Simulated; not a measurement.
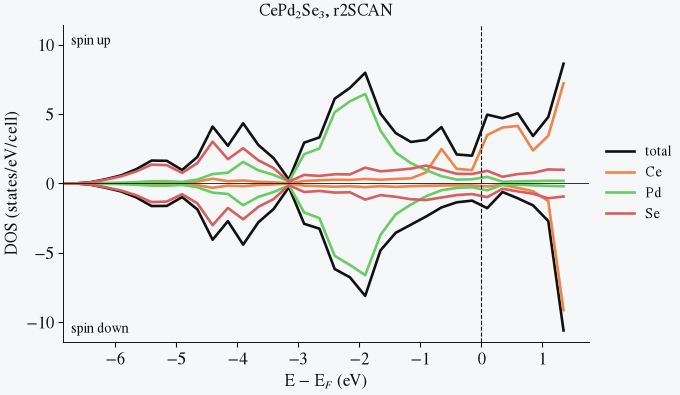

Write a caption that states what the plot shows.

Density of states of CePd$_{2}$Se$_{3}$, space group P1, 6 atoms in the cell. Computed with an electronic-structure code: DFT with r2SCAN, PAW plane waves, spin-polarised, 4×4×4 k mesh, Fermi-Dirac smearing of 0.041 eV. Energies are counted from the Fermi level. The partial curves are projected on Löwdin-orthogonalised atomic shells. Spin-down states are drawn negative.

It is a metal. The density of states at the Fermi level is about 5 per eV and cell (mean within 0.25 eV), or 0.83 per atom. By projected weight, the states within 0.3 eV of the Fermi level are Ce (50 %), Se (35 %) and Pd (15 %). At the Fermi level spin up gives about 3.5 and spin down about 1.5 states per eV, a polarisation (up − down)/(up + down) of about 0.4. The two spin channels differ: the cell has a net moment of 1.3 μB, with spin up in the majority.

The run may have settled in a state above the lowest, so this need not be the ground state. The structure was built from a prototype or by substitution, so it need not be a known phase. The cell is at −10 GPa in this functional.

Timing: the run behind this (6 atoms in its input) took 9.3 min (wall time) on 2 threads (processor not recorded). The program was a development build.
